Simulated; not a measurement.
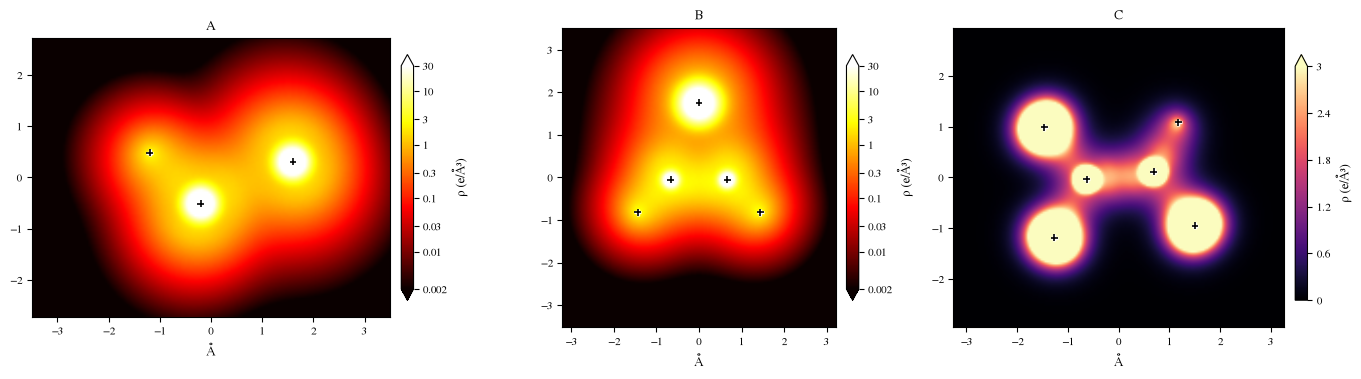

The total electron density of 3 systems, each on a plane through atoms (crosses mark nuclei in the plane).

All numbers below come from isolated molecule in a Gaussian basis; Kohn-Sham density functional theory, functional PBE0.

System 1: C2H2Ge (SMILES [CH]1=[Ge]=[CH]1), the molecular plane. Geometry: r2SCAN-D4/def2-TZVP.

```xyz
5

C    -0.3325    0.3715    0.4709
C     0.3714   -0.6952    0.0909
Ge    1.4540    0.4610    1.1895
H     0.1792   -1.5780   -0.5118
H    -1.3446    0.7313    0.3109
```

System 2: C2HF3 (SMILES FC=C(F)F), the molecular plane. Geometry: B3LYP-D3(BJ)/def2-SVP.

```yaml
atoms:
  - { symbol: C, position_ang: [0.0541, 0.4973, 0.2361] }
  - { symbol: C, position_ang: [0.3116, -0.2231, 1.3264] }
  - { symbol: F, position_ang: [0.3221, 0.1239, -0.9949] }
  - { symbol: F, position_ang: [-0.5097, 1.6876, 0.2850] }
  - { symbol: F, position_ang: [0.8843, -1.4263, 1.2404] }
  - { symbol: H, position_ang: [0.0701, 0.1303, 2.3292] }
```

System 3: H2S2 (SMILES [S-][SH2+]), the plane of atoms S2, S1 and H4. Geometry: PBE-D3(BJ)/def2-SVP.

```xyz
4

S     0.2673    0.3770    0.0159
S    -1.6485    0.8408    0.2327
H     0.4731   -0.3087   -1.1963
H     0.5562   -0.8367    0.6680
```

**Match each panel to its system.**

Panel A is system 3, H2S2: the plane holds S and H. S–S (1.98 Å): the density is about 1.1 e/Å³ at the midpoint. Panel B is system 1, C2H2Ge: the plane holds C, Ge and H. C–C (1.33 Å): the density is about 2.3 e/Å³ at the midpoint. Panel C is system 2, C2HF3: the plane holds C, F and H. C–F (1.31 Å): ρ is about 2.5 e/Å³ halfway.

Run times: 3 timed runs behind this (inputs of 4 to 6 atoms) took 2.3 to 3.6 s of wall time each, on 1 to 2 threads of Arm Neoverse V2. Launch command of the longest: `dft run input.yaml --threads 2 --pin off --max-ram 4350MiB --events-out events.jsonl --progress --plain --runs-dir runs`. The hosts were shared with other jobs. The program was a development build.
